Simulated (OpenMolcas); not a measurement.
# CO (carbon monoxide): a chain of runs

Aim: a single-point energy (UHF/STO-3G), then the energy (CASSCF(4,4)/STO-3G), then the energy (CASPT2(4,4)/STO-3G), then a single-point energy (NEVPT2(4,4)/STO-3G), then the energy (MRCI(4,4)/STO-3G) of CO (carbon monoxide). 

Program for the calculation: OpenMolcas 26.06.

## (1) The molecule

CO has 2 atoms, charge 0, and is taken as a singlet. SMILES: `[C-]#[O+]`. The start is not the relaxed shape.

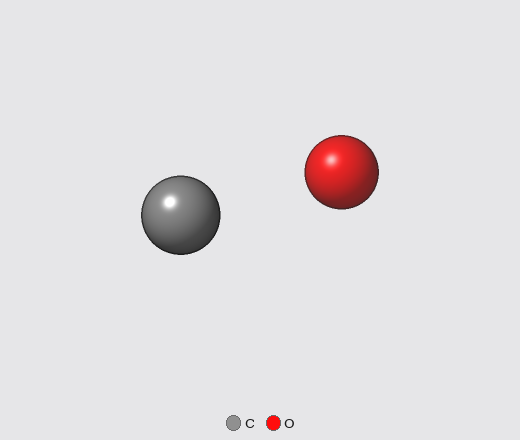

Viewed from a chosen angle; carbon grey, oxygen red.

## (2) The energy at UHF/STO-3G (run 1)

The input, struct.xyz:

```xyz
2

C      1.199726    -0.387742     0.617988
O     -0.479900     0.155100    -0.247200
```

The input, step1.inp:

```
&GATEWAY
BasLib=$CurrDir
Coord=struct.xyz
Basis=STO-3G
Group=NoSym
&SEWARD
&SCF
UHF
Scramble=0.25
PrOrbitals=1 1
```

The basis set STO-3G is read from a file made from the Basis Set Exchange's data (not shown).

Command:

```sh
export MOLCAS_MEM=1860
pymolcas step1.inp > step1.log
```

Output:

```text
--- Start Module: gateway ---

                                              &GATEWAY

                       available to each process: 1.9 GB of memory, 1 thread

 Basis Set     1 Label: C.STO-3G
 Basis set is read from library:.
 basistype.tbl is not found

 Basis Set     2 Label: O.STO-3G
 Basis set is read from library:.
 basistype.tbl is not found

++    Symmetry information:
      ---------------------

                    Character Table for C1

[... 137 lines left out ...]
++ Convergence information
[... 54 lines left out ...]
       Convergence after  55 Iterations
[... 4 lines left out ...]
 *                                                       Final Results                                                       *
[... 80 lines left out ...]
      Dipole Moment (debye):
[... 11 lines left out ...]
--- Stop Module: scf /rc=_RC_ALL_IS_WELL_ ---
--- Module scf spent 1 second ---

.##################.
.# Happy landing! #.
.##################.

    Timing: Wall=3.21 User=2.50 System=0.64
```

Wall time 3.6 s (1 thread of Intel Xeon Platinum 8259CL at 2.50GHz (Skylake/Cascade Lake), shared host); peak memory 0.37 GiB.

## (3) The energy at CASSCF(4,4)/STO-3G (run 2)

struct.xyz is that of step 2.

The input, step2.inp:

```
* CO CASSCF

&GATEWAY
 BasLib=$CurrDir
 Coord=struct.xyz
 Basis=STO-3G
 Group=NoSym

&SEWARD

&RASSCF
 FileOrb=$CurrDir/step1.UnaOrb
 Spin=1
 Nactel=4 0 0
 Inactive=5
 Ras2=4
 OrbListing=Nothing
 OrbAppear=Compact
```

The basis set STO-3G is read from a file made from the Basis Set Exchange's data (not shown).

Command:

```sh
export MOLCAS_MEM=1860
pymolcas step2.inp > step2.log
```

Output:

```text
--- Start Module: gateway ---

                                              &GATEWAY

                       available to each process: 1.9 GB of memory, 1 thread

 Basis Set     1 Label: C.STO-3G
 Basis set is read from library:.
 basistype.tbl is not found

 Basis Set     2 Label: O.STO-3G
 Basis set is read from library:.
 basistype.tbl is not found

++    Symmetry information:
      ---------------------

                    Character Table for C1

[... 173 lines left out ...]
      Convergence after 10 iterations
[... 12 lines left out ...]
      conf/sym  1111     Coeff  Weight
[... 18 lines left out ...]
      RASSCF energy for state  1                   -111.04302905
[... 42 lines left out ...]
      Dipole Moment (debye):
[... 11 lines left out ...]
      Average orbitals are written to the RASORB file
      Natural orbitals for root   1 are written to the RASORB.1 file
      Spin density orbitals for root   1 are written to the SPDORB.1 file

--- Stop Module: rasscf /rc=_RC_ALL_IS_WELL_ ---

.##################.
.# Happy landing! #.
.##################.

    Timing: Wall=2.18 User=1.60 System=0.47
```

Wall time 2.5 s (1 thread of Intel Xeon Platinum 8259CL at 2.50GHz (Skylake/Cascade Lake), shared host); peak memory 0.37 GiB.

## (4) The energy at CASPT2(4,4)/STO-3G (run 3)

struct.xyz is that of step 3.

The input, step3.input:

```
>>> EXPORT MOLCAS_PRINT=2

&gateway
 baslib=$CurrDir
 coord=struct.xyz
 basis=STO-3G
 group=NoSym

&seward

&rasscf
 fileorb=$CurrDir/step2.RasOrb
 spin=1
 nactel=4 0 0
 inactive=5
 ras2=4
 orblisting=Nothing
 orbappear=Compact

&caspt2
 imaginary=0.1
 frozen=2
```

The basis set STO-3G is read from a file made from the Basis Set Exchange's data (not shown).

Command:

```sh
export MOLCAS_MEM=1860
pymolcas step3.input > step3.log
```

Output:

```text
--- Start Module: gateway ---

                                              &GATEWAY

                       available to each process: 1.9 GB of memory, 1 thread

 Basis Set     1 Label: C.STO-3G
 Basis set is read from library:.
 basistype.tbl is not found

 Basis Set     2 Label: O.STO-3G
 Basis set is read from library:.
 basistype.tbl is not found

++    Symmetry information:
      ---------------------

                    Character Table for C1

[... 180 lines left out ...]
      Note: transformation to natural orbitals
[... 12 lines left out ...]
      Natural orbitals and occupation numbers for root  1
[... 20 lines left out ...]
      Final state energy(ies):
[... 45 lines left out ...]
      Natural orbitals for root   1 are written to the RASORB.1 file
[... 71 lines left out ...]
 Compute H0 matrices for state    1
[... 4 lines left out ...]
********************************************************************************
  CASPT2 EQUATION SOLUTION
--------------------------------------------------------------------------------
 Invalid disk address                    -8
 I/O error in DaFile_checkarg
 Unit =                    45

--- Stop Module: caspt2 /rc=-6 ---

.########################.
.# Non-zero return code #.
.########################.

    Timing: Wall=2.28 User=1.66 System=0.50
```

Wall time 2.7 s (1 thread of Intel Xeon Platinum 8259CL at 2.50GHz (Skylake/Cascade Lake), shared host); peak memory 0.37 GiB.

The job broke off with an error.

## (5) A single-point energy at NEVPT2(4,4)/STO-3G (run 4)

struct.xyz is that of step 4.

The input, step4.inp:

```
* CO NEVPT2
&GATEWAY
BASLIB = $CurrDir
COORD = struct.xyz
BASIS = STO-3G
GROUP = NoSym
&SEWARD
&RASSCF
FILEORB = $CurrDir/step2.RasOrb
SPIN = 1
NACTEL = 4 0 0
INACTIVE = 5
RAS2 = 4
ORBLISTING = Nothing
ORBAPPEAR = Compact
&CASPT2
SC-NEVPT2
FROZEN = 2
```

The basis set STO-3G is read from a file made from the Basis Set Exchange's data (not shown).

Command:

```sh
export MOLCAS_MEM=1860
pymolcas step4.inp > step4.log
```

Output:

```text
--- Start Module: gateway ---

                                              &GATEWAY

                       available to each process: 1.9 GB of memory, 1 thread

 Basis Set     1 Label: C.STO-3G
 Basis set is read from library:.
 basistype.tbl is not found

 Basis Set     2 Label: O.STO-3G
 Basis set is read from library:.
 basistype.tbl is not found

++    Symmetry information:
      ---------------------

                    Character Table for C1

[... 180 lines left out ...]
      Note: transformation to natural orbitals
[... 19 lines left out ...]
++    Final optimization conditions:
[... 59 lines left out ...]
      Natural orbitals for root   1 are written to the RASORB.1 file
[... 93 lines left out ...]
      Reference energy:        -111.0430290583
[... 18 lines left out ...]
      Reference weight:           0.99212
[... 1 line left out ...]
      Contributions to the SC-NEVPT2 correlation energy
      Active & Virtual only:         -0.0000349446
      One Inactive Excited:          -0.0022410500
      Two Inactive Excited:          -0.0111034766

   (Skip denominator check etc. with SC-NEVPT2 wavefunction)

   (Skipping property calculation,
    use PROP keyword to activate)
--

  Total SC-NEVPT2 energies:
::    SC-NEVPT2 Root  1     Total energy:   -111.05640853

  A NEW JOBIPH FILE NAMED 'JOBMIX' IS PREPARED.
********************************************************************************
--- Stop Module: caspt2 /rc=_RC_ALL_IS_WELL_ ---

.##################.
.# Happy landing! #.
.##################.

    Timing: Wall=2.25 User=1.58 System=0.57
```

Wall time 2.6 s (1 thread of Intel Xeon Platinum 8259CL at 2.50GHz (Skylake/Cascade Lake), shared host); peak memory 0.37 GiB.

## (6) A single-point energy at MRCI(4,4)/STO-3G (run 5)

struct.xyz is that of step 5.

The input, step5.input:

```
&GATEWAY
  BasLib
  $CurrDir
  Coord
  struct.xyz
  Basis
  STO-3G
  Group
  NoSym

&SEWARD

&RASSCF
  FileOrb
  $CurrDir/step2.RasOrb
  Spin
  1
  Nactel
  4 0 0
  Inactive
  5
  Ras2
  4
  OrbListing
  Nothing
  OrbAppear
  Compact

&MOTRA
  LumOrb
  Frozen
  2

&GUGA
  Electrons
  10
  Spin
  1
  Inactive
  3
  Active
  4
  CIAll
  1

&MRCI
  SDCI
```

The basis set STO-3G is read from a file made from the Basis Set Exchange's data (not shown).

Command:

```sh
export MOLCAS_MEM=1860
pymolcas step5.input > step5.log
```

Output:

```text
--- Start Module: gateway ---

                                              &GATEWAY

                       available to each process: 1.9 GB of memory, 1 thread

 Basis Set     1 Label: C.STO-3G
 Basis set is read from library:.
 basistype.tbl is not found

 Basis Set     2 Label: O.STO-3G
 Basis set is read from library:.
 basistype.tbl is not found

++    Symmetry information:
      ---------------------

                    Character Table for C1

[... 184 lines left out ...]
      conf/sym  1111     Coeff  Weight
[... 32 lines left out ...]
      Von Neumann Entropy (Root   1) =  1.53060
[... 213 lines left out ...]
      ENERGY CONVERGENCE THRESHOLD  1.00E-08
[... 120 lines left out ...]
          CI CORRELATION ENERGY:    -0.04571148
[... 71 lines left out ...]
  CI State   1     Total energy:   -111.08874054     QDav:     -0.02944628     QACPF:     -0.02086843
[... 151 lines left out ...]
    PROPERTY :ONEHAM 0   COMPONENT:   1
     GAUGE ORIGIN:      0.00000000      0.00000000      0.00000000
             ROOT:       1
       ELECTRONIC:   -179.28423619
          NUCLEAR:     12.92120304
            TOTAL:   -166.36303315

    PROPERTY :FCKINT     COMPONENT:   1
     GAUGE ORIGIN:      0.00000000      0.00000000      0.00000000
             ROOT:       1
       ELECTRONIC:    -75.12372204
          NUCLEAR:      0.00000000
            TOTAL:    -75.12372204

--- Stop Module: mrci /rc=_RC_ALL_IS_WELL_ ---

.##################.
.# Happy landing! #.
.##################.

    Timing: Wall=2.60 User=1.88 System=0.60
```

Wall time 2.9 s (1 thread of Intel Xeon Platinum 8259CL at 2.50GHz (Skylake/Cascade Lake), shared host); peak memory 0.37 GiB.

The iterations ended before the threshold was met.

## (7) Results

| quantity | value |
| --- | --- |
| run 1, UHF/STO-3G: total energy | -110.94548 Eh |
| run 1, UHF/STO-3G: dipole moment | 0.52 D |
| run 1, UHF/STO-3G: HOMO energy | -8.19 eV |
| run 1, UHF/STO-3G: LUMO energy | 6.29 eV |
| run 1, UHF/STO-3G: HOMO–LUMO gap | 14.48 eV |
| run 1, UHF/STO-3G: ⟨S²⟩ | 1.565 |
| run 2, CASSCF(4,4)/STO-3G: total energy | -111.04303 Eh |
| run 2, CASSCF(4,4)/STO-3G: dipole moment (CASSCF density) | 0.29 D |
| run 4, NEVPT2(4,4)/STO-3G: total energy | -111.05641 Eh |
| run 4, NEVPT2(4,4)/STO-3G: dipole moment (CASSCF density) | 0.29 D |
| run 3, CASPT2(4,4)/STO-3G | no result (crashed) |
| run 5, MRCI(4,4)/STO-3G | no result (not converged) |

What this shows: ⟨S²⟩ (run 1, UHF/STO-3G) is 1.56 where a pure singlet has 0.00: the reference is spin-contaminated. 2 of the 5 runs gave no usable result.
